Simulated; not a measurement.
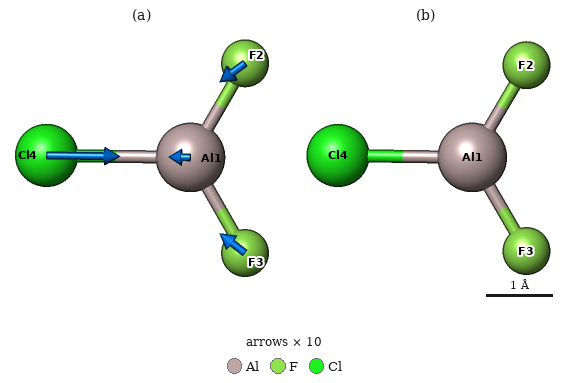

The structure of AlClF₂ before (left) and after (right) a relaxation, at one scale. The blue arrows give the displacements, 10 times their true length.

Style: ball-and-stick. Shown face on.

The run prepares the start of a later molecular dynamics calculation, from a guessed geometry.

Method: RKS PBE-D4/def2-SVP.

Input file:
```yaml
crystal:
  periodic: [false, false, false]
  atoms:
    - { symbol: Al, position_ang: [0.0, 0.0, 0.0] }
    - { symbol: F, position_ang: [0.0, 0.0, 1.69] }
    - { symbol: F, position_ang: [1.4635, 0.0, -0.845] }
    - { symbol: Cl, position_ang: [-1.9312, 0.0, -1.115] }
basis:
  gaussian: { orbitals: def2-SVP }
hamiltonian:
  xc: pbe
  dispersion: d4
relax:
  f_tol: 0.02
  max_steps: 40
output:
  orbitals: {}
```

Run as
```bash
dft run input.yaml --threads 1 --pin off --max-ram 2048MiB --backend cpu --events-out ev --progress --plain --runs-dir out
```

Question: What changed between the two?

Answer: The atom that moves furthest after the best rigid fit is Cl4 (0.11 Å). Largest moves by element: Cl 0.11 Å, F 0.05 Å, Al 0.03 Å. Among the contacts that change: Al1–Cl4 2.230 → 2.080 Å, Al1–F2 1.690 → 1.661 Å. After 4 accepted moves (5 points after the start) the energy has fallen by 4.40 kcal/mol. The largest force component goes from 1.7 to 0.009 eV/Å. The line search rejected the trial step at point 4 of the run, counted from 0. Cost: 5.4 s on 1 thread of Intel(R) Xeon(R) 6975P-C (Granite Rapids) (shared host), peak memory 0.13 GiB.
